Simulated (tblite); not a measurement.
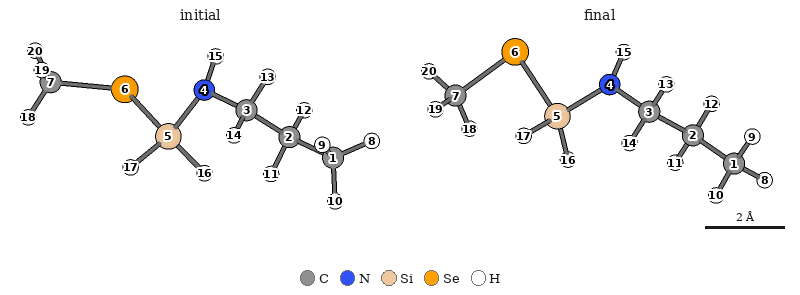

The structure of C4H13NSeSi before (left) and after (right) a relaxation, at one scale.

Style: ball-and-stick. Shown at a tilt.

Theory: GFN2-xTB geometry optimisation, gas phase (tblite 0.8.0). 

### Describe what moved and what it gained.

The atom that moves furthest after the best rigid fit is Se6 (1.22 Å). By element the largest moves are Se 1.22 Å, H 1.21 Å, Si 0.64 Å, C 0.41 Å, N 0.20 Å. Near-neighbour distances that change, for instance: N4–Si5 1.759 → 1.704 Å, C1–H9 1.128 → 1.088 Å, C3–H13 1.127 → 1.096 Å, C1–H10 1.111 → 1.088 Å. Bond angles that change, for instance: Si5–Se6–C7 112.1° → 95.5°, N4–Si5–H16 110.3° → 118.4°, N4–C3–H14 114.3° → 107.4°. Among other motions, groups turn about Si5–Se6 by about 75°, C1–C2 by about 60°, C3–N4 by about 20°. The energy falls by 0.757 eV in 192 geometry steps. Cost: 1.3 s on 1 thread of Arm Neoverse V2, on a shared host.
